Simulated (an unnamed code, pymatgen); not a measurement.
**Powder indexing, worked**

Radiation: Co Kα1 X-rays, λ = 1.78896 Å. One phase. Its formula is Mg2B4Ru.

Simulated with pymatgen: kinematic powder X-ray diffraction, neutral independent atoms without anomalous dispersion, Lorentz-polarisation factor of an unpolarised beam without monochromator; isotropic B of 0.33 Å² (Ru), 0.46 Å² (Mg) and 0.73 Å² (B). Listed are lines of intensity 0.5 or more between 5° and 85°, the first 20.

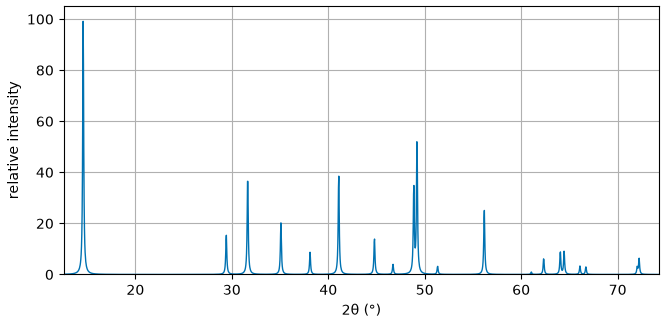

| 2θ (°) | I |
| --- | --- |
| 14.590 | 100.0 |
| 29.424 | 15.7 |
| 31.645 | 39.3 |
| 35.089 | 20.2 |
| 38.111 | 8.7 |
| 41.083 | 39.4 |
| 44.785 | 14.3 |
| 46.710 | 3.9 |
| 48.866 | 34.0 |
| 49.198 | 52.7 |
| 51.335 | 3.2 |
| 56.172 | 25.7 |
| 61.052 | 0.9 |
| 62.333 | 6.4 |
| 64.056 | 9.0 |
| 64.452 | 9.0 |
| 66.094 | 3.3 |
| 66.706 | 2.9 |
| 72.031 | 2.7 |
| 72.225 | 6.2 |

Find the lattice, the cell and the symmetry.

A cell with orthorhombic axes accounts for every line: 1/d² = h²/a² + k²/b² + l²/c². Least squares over the listed lines gives 1/a² = 0.108537, 1/b² = 0.087881 and 1/c² = 0.005038 Å⁻².

```
2θ (°)  1/d² obs  hkl  1/d² calc
14.590   0.02015  002    0.02015
29.424   0.08061  004    0.08061
31.645   0.09292  011    0.09292
35.089   0.11357  101    0.11358
38.111   0.13322  013    0.13323
41.083   0.15388  103    0.15388
44.785   0.18138  006    0.18138
46.710   0.19642  110    0.19642
48.866   0.21384  015    0.21384
49.198   0.21657  112    0.21657
51.335   0.23449  105    0.23449
56.172   0.27703  114    0.27703
61.052   0.32245  008    0.32245
62.333   0.33475  017    0.33476
64.056   0.35153  020    0.35152
64.452   0.35542  107    0.35541
66.094   0.37168  022    0.37168
66.706   0.37780  116    0.37780
72.031   0.43213  024    0.43214
72.225   0.43415  200    0.43415
```

Cell: a = 3.0354 Å, b = 3.3733 Å, c = 14.0883 Å; volume 144.3 Å³. The axes may be named in another order, which changes the symbols below.

All indices obey h+k+l=2n, so the lattice is body-centred (I). The space group sets no further condition on zones or rows. Absences alone leave I222, I2_12_12_1, I2mm, Im2m, Imm2 and Immm; intensities must choose among them.

In the model, 2 formula units of Mg2B4Ru fill the cell, 10.3 Å³ a site, density 4.44 g/cm³.

The structure behind the pattern is Mg2B4Ru in Immm (no. 71):

| site | atom | x | y | z |
| --- | --- | --- | --- | --- |
| 2b | Ru | 1/2 | 0 | 0 |
| 4i | Mg | 0 | 0 | 0.8184 |
| 4j | B | 1/2 | 0 | 0.5628 |
| 4i | B | 0 | 0 | 0.6185 |

The structure is made up (other elements in a known structure type) and was relaxed with DFT (r2SCAN) in that symmetry; it need not be stable.

Wall times of the underlying runs (Mg2B4Ru), all on 4 threads of Arm Neoverse V1, shared host:

| program | run | level | atoms | k-mesh | cutoff | wall time |
| --- | --- | --- | --- | --- | --- | --- |
| pymatgen | X-ray powder pattern | – | – | – | – | 1.5 s |
| unnamed code | cell relaxation | r2SCAN | 7 | 11×11×11 | 500 eV | 1.7 min |

[Logs are printed without paths, hosts, clocks, repeated set-up lines and the standing remarks that a program may print on its own settings, such as how far it seeks lower states.]

[A formula made up here can match a known compound.]
